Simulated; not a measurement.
Input

```
crystal:
  periodic: [false, false, false]
  atoms:
    - {symbol: Br, position_ang: [-0.686513, -1.126088, 1.210688]}
    - {symbol: N, position_ang: [0.392416, 0.644787, -1.597166]}
    - {symbol: Si, position_ang: [0.545585, 0.217592, -0.076698]}
    - {symbol: H, position_ang: [1.663315, 0.744107, 0.713621]}
    - {symbol: H, position_ang: [-0.333004, 0.347722, -2.236346]}
basis:
  gaussian:
    orbitals: def2-TZVPD
hamiltonian:
  xc: pbe0
output:
  forces: true
  orbitals: {seedname: orbitals}
```

Command:

```sh
dft run input.yaml --threads 2 --pin off --max-ram 4350MiB --events-out events.jsonl --progress --plain --runs-dir runs
```

Geometry: B3LYP-D3(BJ)/6-311G**.

Theory: isolated molecule in a Gaussian basis; Kohn-Sham density functional theory, functional PBE0.

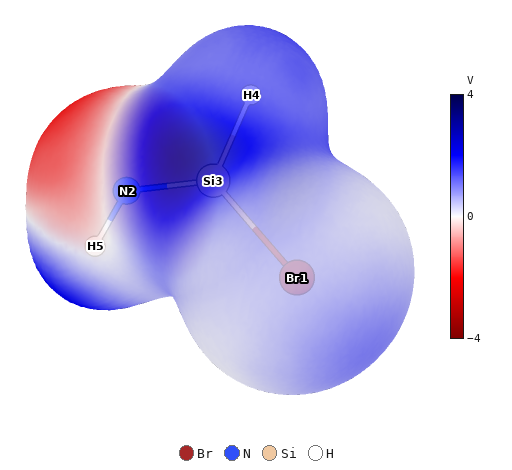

BrH$_{2}$NSi (SMILES N=[SiH]Br). The molecular electrostatic potential painted on the density surface at 0.004 e/bohr³, seen at a tilt; the colour scale runs from red (negative) to blue (positive).

**Where is the surface potential most negative and most positive?**

The most negative region (about −1.9 V) lies over N2, the most positive (about +3.1 V) over Si3. Br1 shows a σ-hole: about +1.1 V at the tip opposite its bond, against about +0.2 V on its flanks. N2 is a likely acceptor of a hydrogen bond.

Run time: the run behind this (5 atoms in its input) took 5.4 s of wall time on 2 threads of Intel Xeon Platinum 8259CL (Skylake/Cascade Lake). The host was shared with other jobs. The program was a development build.
